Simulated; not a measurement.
**Two runs on C$_{2}$H$_{5}$BO**

System: C$_{2}$H$_{5}$BO.
Method of run 1: RKS wB97M-V/def2-TZVPP.

The geometry comes from this level: PBE0-D4/def2-TZVP. Text and figures count atoms from 1; the logs count them from 0 in places.

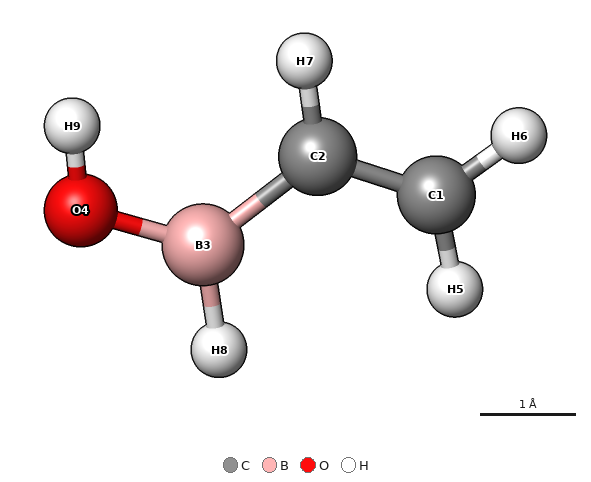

**Figure 1.** The structure as given in the input (ball-and-stick view, seen at a tilt; atoms are numbered from 1 in the order of the input). Bond lengths as drawn: B–C 1.55 Å, B–H 1.20 Å, B–O 1.36 Å, C–C 1.33 Å, C–H 1.09 Å and H–O 0.96 Å.

**Input, run 1**
```yaml
crystal:
  periodic: [false, false, false]
  atoms:
    - {symbol: C, position_ang: [1.024746, 1.142703, -0.191264]}
    - {symbol: C, position_ang: [-0.121779, 0.462666, -0.234792]}
    - {symbol: B, position_ang: [-0.223469, -0.969227, 0.349333]}
    - {symbol: O, position_ang: [-1.365156, -1.699517, 0.332434]}
    - {symbol: H, position_ang: [1.912462, 0.703842, 0.255707]}
    - {symbol: H, position_ang: [1.131279, 2.147401, -0.590098]}
    - {symbol: H, position_ang: [-0.983941, 0.949569, -0.694821]}
    - {symbol: H, position_ang: [0.731778, -1.493962, 0.850422]}
    - {symbol: H, position_ang: [-2.105930, -1.243456, -0.076921]}
basis:
  gaussian: {orbitals: def2-TZVPP}
hamiltonian: {xc: {name: wB97M-V}}
```

Launched with:
```bash
dft run in.yaml --threads 2 --pin off --events-out ev --progress --plain --max-ram 4352MiB
```

Hardware: 2 threads of Arm Neoverse V1, 23 GiB of memory available, shared host.

**Output (run 1)**
```
Functional definition: wB97M-V
  parameter omega = 0.3/bohr
  parameter cx = 0.15
  parameter cx01 = 1.007
  parameter cx10 = 0.259
  parameter css00 = 0.443
  parameter css04 = -1.437
  parameter css10 = -4.535
  parameter css20 = -3.390
  parameter css43 = 4.278
  parameter cos00 = 1.000
  parameter cos10 = 1.358
  parameter cos20 = 2.924
  parameter cos21 = -8.812
  parameter cos60 = -1.390
  parameter cos61 = 9.142
  parameter b = 6.0
  parameter c = 0.01
  gx(w, u) = 1 - cx + cx01*u + cx10*w
  gss(w, u) = css00 + css04*u^4 + css10*w + css20*w^2 + css43*w^4*u^3
  gos(w, u) = cos00 + cos10*w + (cos20 + cos21*u)*w^2 + (cos60 + cos61*u)*w^6
  exchange = spin_sum(e_x_unif_sr(omega)*gx(b97_w, b97_u_x)) + cx*exact_x_sr(omega) + exact_x_lr(omega)
  correlation = spin_sum(e_c_pw_mod_same_spin*gss(b97_w, b97_u_same))
      + integral(e_c_pw_mod_opposite_spin*gos(b97_w_opposite, b97_u_opposite)) + vv10(b, c)
975 factors; their error is unknown
256 factors; integrals over basis functions are off by at most 9.5e-6 eV
mean field evaluation 1: about -4874.2158 eV, gradient 5.2e1 eV
mean field evaluation 2: about -4875.5332 eV, gradient 4.9e1 eV
mean field evaluation 4: about -4879.3799 eV, gradient 1.8e0 eV
mean field evaluation 8: about -4879.3949 eV, gradient 1.1e-1 eV
mean field evaluation 16: about -4879.3877 eV, gradient 8.7e-5 eV
mean field -4879.38770857 eV, -179.3141909220 hartree, gradient 8.7e-5 eV, S^2 0.000000; 0 other end points of the search recorded, 0 dependent functions left out
reference -4879.38775506 eV, -179.3141926308 hartree; 15, 15 occupied and 179, 179 virtual orbitals, 975 factors
Total energy: -4879.38775506 eV, -179.3141926308 hartree
```

For run 2 the input was changed thus:
```diff
-    - {symbol: C, position_ang: [1.024746, 1.142703, -0.191264]}
-    - {symbol: C, position_ang: [-0.121779, 0.462666, -0.234792]}
-    - {symbol: B, position_ang: [-0.223469, -0.969227, 0.349333]}
-    - {symbol: O, position_ang: [-1.365156, -1.699517, 0.332434]}
-    - {symbol: H, position_ang: [1.912462, 0.703842, 0.255707]}
-    - {symbol: H, position_ang: [1.131279, 2.147401, -0.590098]}
-    - {symbol: H, position_ang: [-0.983941, 0.949569, -0.694821]}
-    - {symbol: H, position_ang: [0.731778, -1.493962, 0.850422]}
-    - {symbol: H, position_ang: [-2.105930, -1.243456, -0.076921]}
+    - {symbol: C, position_ang: [1.025301, 1.142130, -0.191352]}
+    - {symbol: C, position_ang: [-0.121985, 0.463315, -0.233876]}
+    - {symbol: B, position_ang: [-0.224016, -0.968700, 0.349801]}
+    - {symbol: O, position_ang: [-1.365416, -1.699380, 0.331327]}
+    - {symbol: H, position_ang: [1.912908, 0.702355, 0.254925]}
+    - {symbol: H, position_ang: [1.132524, 2.146602, -0.590527]}
+    - {symbol: H, position_ang: [-0.984270, 0.950708, -0.693148]}
+    - {symbol: H, position_ang: [0.730703, -1.493476, 0.851877]}
+    - {symbol: H, position_ang: [-2.105750, -1.243554, -0.079028]}
```

Predict how the results change.

The energy is the same within 0.01 kcal/mol.

**Output (run 2)**
```
Functional definition: wB97M-V
  parameter omega = 0.3/bohr
  parameter cx = 0.15
  parameter cx01 = 1.007
  parameter cx10 = 0.259
  parameter css00 = 0.443
  parameter css04 = -1.437
  parameter css10 = -4.535
  parameter css20 = -3.390
  parameter css43 = 4.278
  parameter cos00 = 1.000
  parameter cos10 = 1.358
  parameter cos20 = 2.924
  parameter cos21 = -8.812
  parameter cos60 = -1.390
  parameter cos61 = 9.142
  parameter b = 6.0
  parameter c = 0.01
  gx(w, u) = 1 - cx + cx01*u + cx10*w
  gss(w, u) = css00 + css04*u^4 + css10*w + css20*w^2 + css43*w^4*u^3
  gos(w, u) = cos00 + cos10*w + (cos20 + cos21*u)*w^2 + (cos60 + cos61*u)*w^6
  exchange = spin_sum(e_x_unif_sr(omega)*gx(b97_w, b97_u_x)) + cx*exact_x_sr(omega) + exact_x_lr(omega)
  correlation = spin_sum(e_c_pw_mod_same_spin*gss(b97_w, b97_u_same))
      + integral(e_c_pw_mod_opposite_spin*gos(b97_w_opposite, b97_u_opposite)) + vv10(b, c)
975 factors; their error is unknown
256 factors; integrals over basis functions are off by at most 9.5e-6 eV
mean field evaluation 1: about -4874.2157 eV, gradient 5.2e1 eV
mean field evaluation 2: about -4875.5331 eV, gradient 4.9e1 eV
mean field evaluation 4: about -4879.3799 eV, gradient 1.8e0 eV
mean field evaluation 8: about -4879.3949 eV, gradient 1.1e-1 eV
mean field evaluation 16: about -4879.3877 eV, gradient 8.7e-5 eV
mean field -4879.38771145 eV, -179.3141910279 hartree, gradient 8.7e-5 eV, S^2 0.000000; 0 other end points of the search recorded, 0 dependent functions left out
reference -4879.38775794 eV, -179.3141927366 hartree; 15, 15 occupied and 179, 179 virtual orbitals, 975 factors
Total energy: -4879.38775794 eV, -179.3141927366 hartree
```

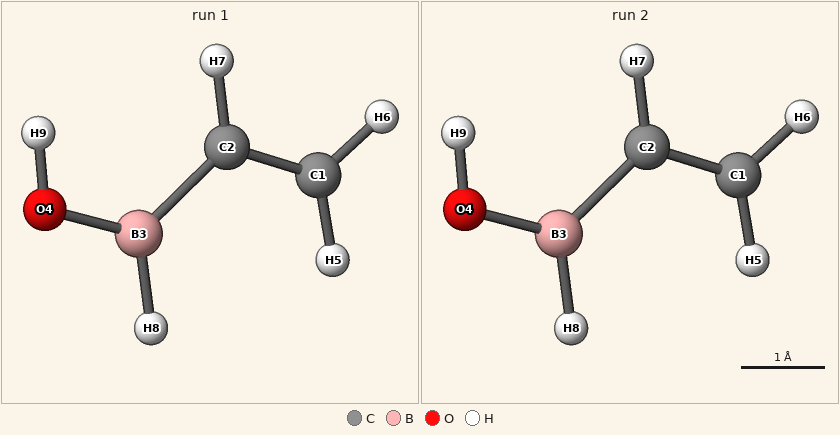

**Figure 2.** The two input geometries at one scale (ball-and-stick view, seen at a tilt). The atoms keep their places after the best rigid fit (all moves are under 0.005 Å).

**The two runs side by side**

| quantity | run 1 | run 2 |
| --- | --- | --- |
| outcome | converged | converged |
| total energy (hartree) | −179.314193 | −179.314193 |
| basis functions | 194 | 194 |
| wall time (shared host) | 7.5 s | 7.5 s |
